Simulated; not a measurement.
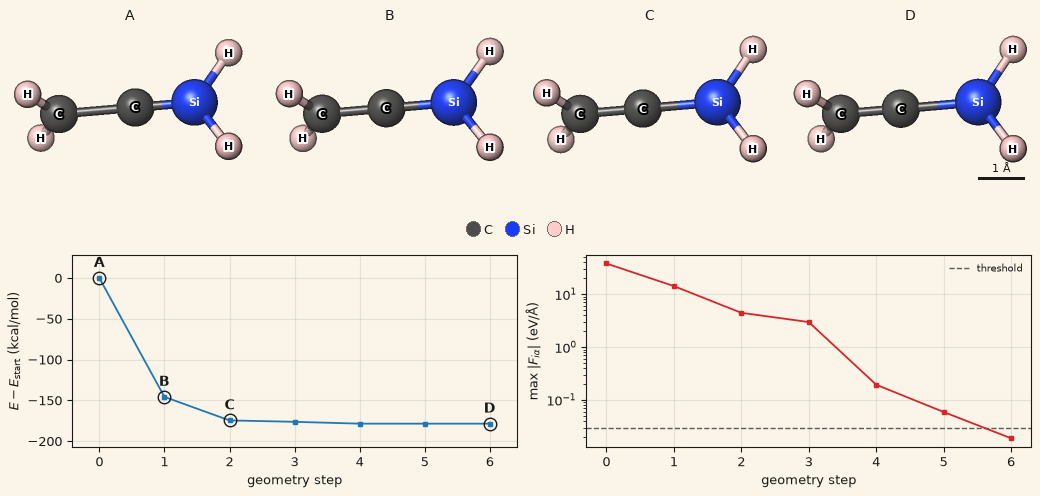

Frames of a relaxation of C$_{2}$H$_{4}$Si, marked on the history of the run. Style: ball-and-stick. Shown from a free direction.

Theory: RKS PBE-D4/def2-SVP. Settings: force threshold 0.03 eV/Å; at most 250 steps.

Describe the path.

The energy falls by 178.5 kcal/mol in 6 geometry steps. Largest force component: 38 eV/Å at the start, 0.019 eV/Å at the end. A C atom moves most after the best rigid fit: 0.32 Å. Largest moves by element: C 0.32 Å, H 0.12 Å, Si 0.08 Å. Near-neighbour distances that change, for instance: C–Si 1.304 → 1.706 Å, C–C 1.683 → 1.322 Å, H–Si 1.420 → 1.492 Å, C–H 1.060 → 1.108 Å. The run took 6.5 s on 2 threads of Arm Neoverse V1 (shared host). From step 0 to 1: a C atom moves most (0.20 Å), energy −145.6 kcal/mol. From step 1 to 2: Si and H atoms move most (0.08 Å), energy −28.8 kcal/mol. From step 2 to 6: a C atom moves most (0.05 Å), energy −4.00 kcal/mol.

| step | E − E(0), kcal/mol | largest force component, eV/Å |
| --- | --- | --- |
| 0 | 0.00 | 38.2744 |
| 1 | -145.63 | 14.3097 |
| 2 | -174.45 | 4.4573 |
| 3 | -176.17 | 2.9840 |
| 4 | -178.43 | 0.1944 |
| 5 | -178.45 | 0.0591 |
| 6 | -178.45 | 0.0188 |
